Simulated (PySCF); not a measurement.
C₁₀H₁₀Fe (charge +1, doublet)

Input

```
{"job": {"kind": "sp", "xc": "B3LYP", "basis": "ma-def2-TZVP", "d3": "d3bj", "grid": 2}, "charge": 1, "multiplicity": 2}
Fe    -0.002085     0.003936    -0.000460
C      1.202683    -0.000421     1.761993
C      0.377742     1.153263     1.717496
C     -0.980490     0.724463     1.655781
C     -0.987033    -0.704961     1.658772
C      0.366789    -1.146090     1.722546
C      1.204666     0.002106    -1.761241
C      0.374618     1.152274    -1.719956
C     -0.981820     0.717790    -1.658545
C     -0.982312    -0.711674    -1.658558
C      0.373589    -1.147170    -1.720175
H      2.292828    -0.005696     1.774695
H      0.725042     2.186384     1.709415
H     -1.856501     1.371453     1.621180
H     -1.868898    -1.344053     1.625808
H      0.704226    -2.182512     1.717501
H      2.294825     0.001558    -1.772900
H      0.717398     2.186924    -1.713183
H     -1.860585     1.361140    -1.625961
H     -1.861540    -1.354379    -1.625515
H      0.715525    -2.182106    -1.712662
```

Launched as:

```sh
OMP_NUM_THREADS=4 python redox_run.py task.json out
```

Geometry: PBE0-D3(BJ)/def2-SVP.

Level of theory: DFT single point, gas phase, functional B3LYP (PySCF 2.14.0, density-fitted response routines).

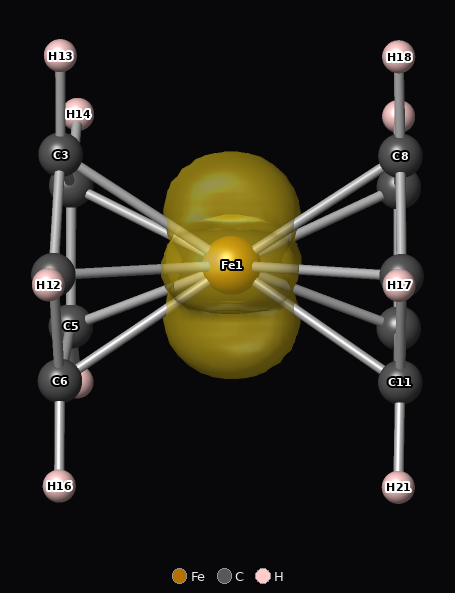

Figure 1. Isosurfaces of the spin density (α minus β) at +0.05 (yellow) and −0.05 e/Å³ (cyan), seen across its widest extent.

Question: Which atoms carry the spin?

Answer: The unpaired spin (1 electron) lies mostly on Fe1 (about 1.1), in electrons by Hirshfeld's partition. Only one sign reaches the isovalue.

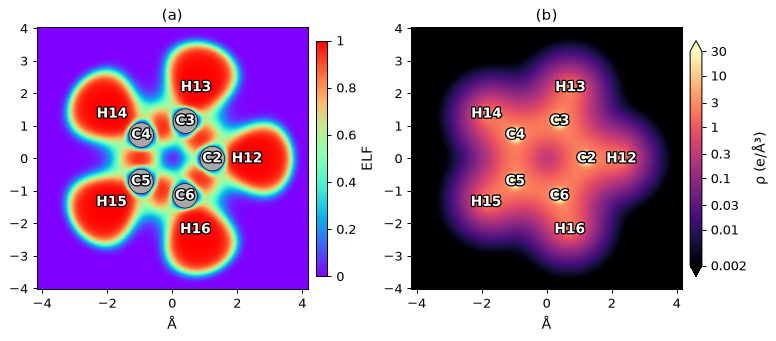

Figure 2. (a) electron localisation function; (b) electron density on the plane of atoms C4, C5 and H15. Grey discs cover the atomic cores in the ELF map.

Question: What do the fields say about this system?

Answer:
- Atoms in the plane: C and H.
- C–C (1.42 Å): the density is about 2 e/Å³ at the midpoint; the ELF peaks at about 0.95 between the atoms, as expected for localised, covalent bonding.
- C–H (1.09 Å): ρ is about 2.1 e/Å³ halfway; the ELF climbs to about 1 towards the hydrogen, as it does in any bond to H (an ordinary covalent bond to hydrogen).

Run time: the PySCF run behind this (21 atoms in its input, one SCF iteration) took 5.1 min of wall time on 4 threads of Intel Xeon 6975P-C, with a peak memory of 3.9 GiB. The host was shared with other jobs.
